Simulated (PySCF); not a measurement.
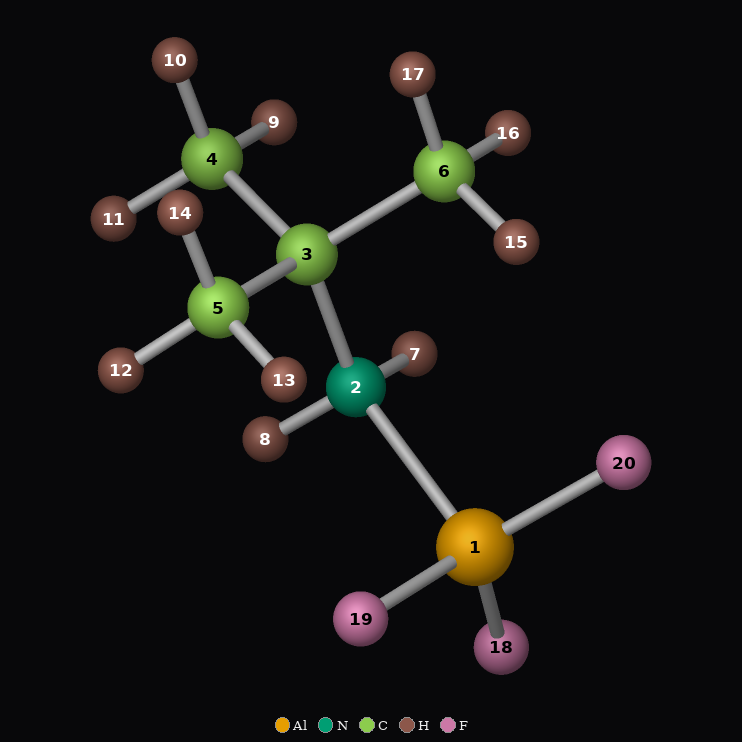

Numbered structure. The geometry was computed by an optimisation with PBE0-D3(BJ)/def2-SVP. No frequency run is at hand to confirm it as a minimum.

Q: What is the geometry at C6?

A: C6 has 4 neighbours (C3 at 1.52, H15 at 1.10, H16 at 1.10, H17 at 1.10 Å); the arrangement is tetrahedral.

Q: What is the geometry at C5?

A: C5 has 4 neighbours (C3 at 1.52, H12 at 1.10, H13 at 1.10, H14 at 1.10 Å); the arrangement is tetrahedral.

Q: What is the geometry at C4?

A: C4 has 4 neighbours (C3 at 1.53, H9 at 1.10, H10 at 1.10, H11 at 1.10 Å); the arrangement is tetrahedral.

Q: What is the geometry at N2?

A: N2 has 4 neighbours (Al1 at 2.00, C3 at 1.50, H7 at 1.02, H8 at 1.02 Å); the arrangement is tetrahedral.

Q: What is the dihedral angle F20–Al1–N2–C3?

A: 56° in size, that is gauche.

Run time: the PBE0-D3(BJ)/def2-SVP geometry optimisation behind this (20 atoms in its input) took 2 min of wall time on 2 threads of AMD EPYC 7B13, with a peak memory of 0.89 GiB. The host was shared with other jobs.
